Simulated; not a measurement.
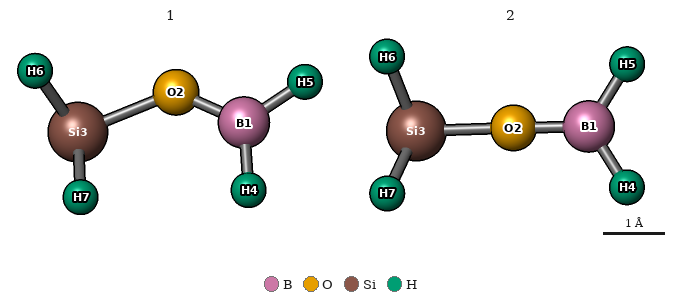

Two geometries of BSiH4O (charge −1), drawn at one scale. One is the start of a relaxation, the other its converged end. A ball-and-stick model, seen face on.

Level of theory: RKS PBE0-D4/def2-TZVPD. Set-up: force threshold 0.005 eV/Å; at most 200 steps.

> Which geometry has the lower energy?

Structure 1 is the relaxed one. After 17 accepted moves (19 points after the start) the energy has fallen by 22.9 kJ/mol. The largest force component goes from 1.4 to 0.003 eV/Å. The line search rejected the trial steps at points 12, 14 of the run, counted from 0. The largest move after the best rigid fit is that of H4, 0.67 Å. Largest moves by element: H 0.67 Å, O 0.64 Å, B 0.11 Å, Si 0.08 Å. Near-neighbour distances that change, for instance: O2–Si3 1.669 → 1.780 Å, B1–O2 1.276 → 1.314 Å, Si3–H7 1.512 → 1.549 Å, Si3–H6 1.512 → 1.544 Å. Bond angles that change, for instance: B1–O2–Si3 175.9° → 133.8°, H6–Si3–H7 98.8° → 93.1°, O2–Si3–H6 99.9° → 95.6°.

Timing: the PBE0-D4/def2-TZVPD relaxation behind this (7 atoms in its input) took 53 s on 2 threads of Arm Neoverse V2. Launch command: `dft run in.yaml --threads 2 --pin off --events-out ev --progress --plain --max-ram 4352MiB`. The host was shared, and the program was a development build.
